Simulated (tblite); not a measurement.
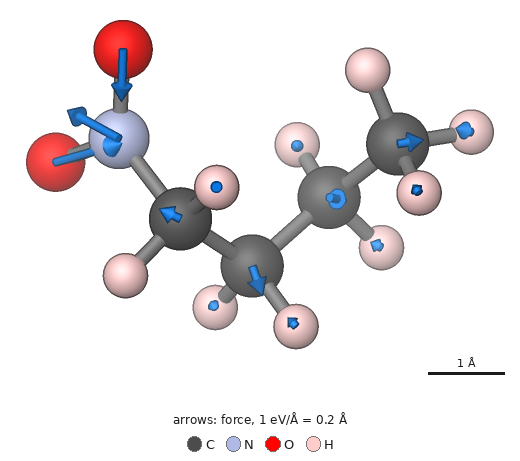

Starting geometry of C$_{4}$H$_{9}$NO$_{2}$ with the computed forces as blue arrows. A ball-and-stick model, seen at a tilt.

These are results of tblite 0.8.0, GFN2-xTB geometry optimisation, gas phase, not measurements. 

Is this structure relaxed? If not, where do the atoms go?

It isn't relaxed: the largest force vector, on an O atom, is 7.10 eV/Å. The final displacements have little in common with the starting forces (cosine between the two patterns 0.30). Over 68 geometry steps the energy falls by 29.3 kcal/mol. The largest move after the best rigid fit is that of an H atom, 0.41 Å. Largest moves by element: H 0.41 Å, O 0.25 Å, N 0.12 Å, C 0.07 Å. Some distances before and after: N–O 1.390 → 1.207 Å, C–H 1.142 → 1.087 Å, N–O 1.261 → 1.207 Å, C–C 1.491 → 1.529 Å. Bond angles that change, for instance: C–C–H 114.5° → 108.4°, C–C–H 104.2° → 109.9°, H–C–H 114.1° → 108.9°.
